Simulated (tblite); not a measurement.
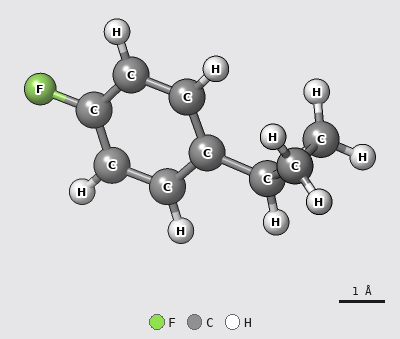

C₉H₉F, before the relaxation. A ball-and-stick model, seen at a tilt.

These are results of GFN2-xTB geometry optimisation, gas phase in tblite 0.8.0, not measurements.

```xyz
19

F     4.1194    0.6036    0.1260
C     2.7966    0.3530    0.0044
C     1.9101    0.9897    0.8511
C     0.5335    0.7294    0.7191
C     0.0399   -0.1963   -0.2152
C    -1.4378   -0.5209   -0.3912
C    -2.3612   -0.5709    0.7962
C    -2.4882    0.5414   -0.1983
C     0.9977   -0.8296   -1.0473
C     2.3564   -0.5617   -0.9304
H     2.2590    1.7005    1.5838
H    -0.1579    1.2361    1.3936
H    -1.6581   -1.2489   -1.1583
H    -3.1204   -1.3459    0.8049
H    -1.9839   -0.3257    1.7873
H    -2.2066    1.5377    0.1090
H    -3.3457    0.5202   -0.8697
H     0.6605   -1.5482   -1.7984
H     3.0770   -1.0541   -1.5740
```

Q: Where does the relaxation end?

A: The largest move after the best rigid fit is that of H16, 0.082 Å. Largest moves by element: H 0.082 Å, C 0.063 Å, F 0.057 Å. Among the contacts that change: C5–C6 1.523 → 1.478 Å, C5–C9 1.418 → 1.393 Å, C3–C4 1.407 → 1.382 Å, C4–C5 1.405 → 1.393 Å. Bond angles that change, for instance: C6–C8–H16 120.3° → 117.9°. The energy falls by 2.47 kcal/mol in 32 geometry steps. Cost: 0.97 s on 1 thread of Intel(R) Xeon(R) Processor @ 2.50GHz, on a shared host.

Step by step:

| step | E − E(0), kcal/mol |
| --- | --- |
| 0 | 0.00 |
| 1 | -1.02 |
| 2 | -1.46 |
| 3 | -1.73 |
| 4 | -1.92 |
| 5 | -2.03 |
| 6 | -2.15 |
| 7 | -2.26 |
| 8 | -2.32 |
| 9 | -2.35 |
| 10 | -2.37 |
| 11 | -2.39 |
| 12 | -2.40 |
| 13 | -2.41 |
| 15 | -2.43 |
| 16 | -2.43 |
| 17 | -2.44 |
| 18 | -2.44 |
| 19 | -2.44 |
| 20 | -2.45 |
| 22 | -2.45 |
| 23 | -2.46 |
| 24 | -2.46 |
| 25 | -2.46 |
| 26 | -2.46 |
| 27 | -2.47 |
| 29 | -2.47 |
| 30 | -2.47 |
| 31 | -2.47 |
| 32 | -2.47 |

Final geometry:

```xyz
19

F     4.0631    0.6091    0.1363
C     2.7430    0.3431    0.0163
C     1.8467    0.9880    0.8479
C     0.4985    0.7112    0.7204
C     0.0383   -0.1997   -0.2273
C    -1.3973   -0.5143   -0.3863
C    -2.3213   -0.5589    0.8038
C    -2.4524    0.5443   -0.1913
C     0.9700   -0.8307   -1.0479
C     2.3220   -0.5669   -0.9347
H     2.2075    1.6927    1.5806
H    -0.1983    1.2162    1.3716
H    -1.5893   -1.2409   -1.1669
H    -3.0798   -1.3267    0.8244
H    -1.9052   -0.3347    1.7739
H    -2.1275    1.5347    0.0876
H    -3.3018    0.5387   -0.8574
H     0.6303   -1.5401   -1.7883
H     3.0438   -1.0554   -1.5701
```

The end point in the same view:

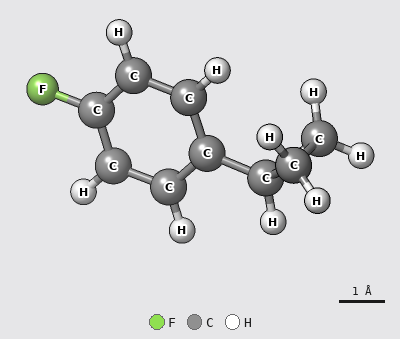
